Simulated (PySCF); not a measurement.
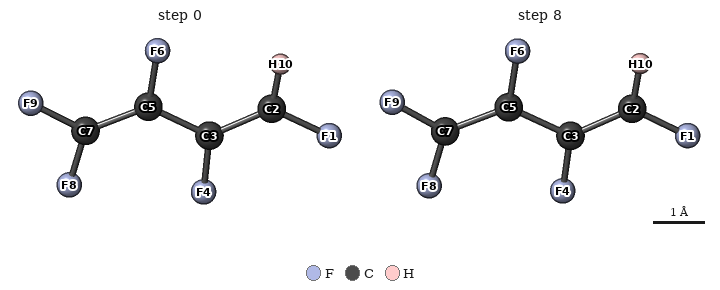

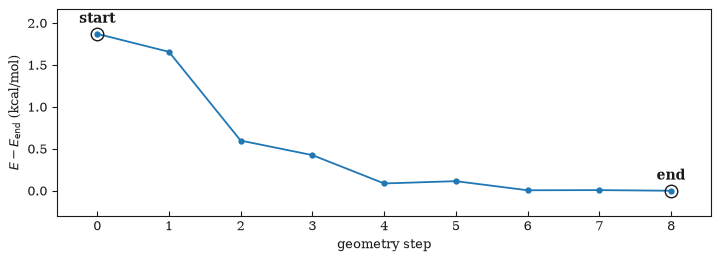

First and last geometry of a relaxation of C$_{4}$HF$_{5}$, with the history of the run. A ball-and-stick model, seen at a tilt.

The start comes from GFN2-xTB. Its atoms were then displaced at random by about 0.01 Å.

Computed with PySCF 2.14.0, density-fitted response routines, PBE0-D3(BJ)/def2-SVP geometry optimisation, gas phase. 

Question: Read the history and describe the run.

Answer: It converged. After 8 geometry steps the energy has fallen by 1.87 kcal/mol. The largest moves after the best rigid fit, 0.034 Å, are those of F1, F4 and F9. Largest moves by element: F 0.034 Å, H 0.027 Å, C 0.025 Å. Near-neighbour distances that change, for instance: F1–C2 1.358 → 1.321 Å, C7–F9 1.323 → 1.304 Å, C2–H10 1.072 → 1.090 Å, C3–C5 1.438 → 1.452 Å. Among the angles between lasting bonds that change: C2–C3–F4 118.9° → 121.3°. The run took 61 s on 1 thread of Arm Neoverse V2 (shared host).
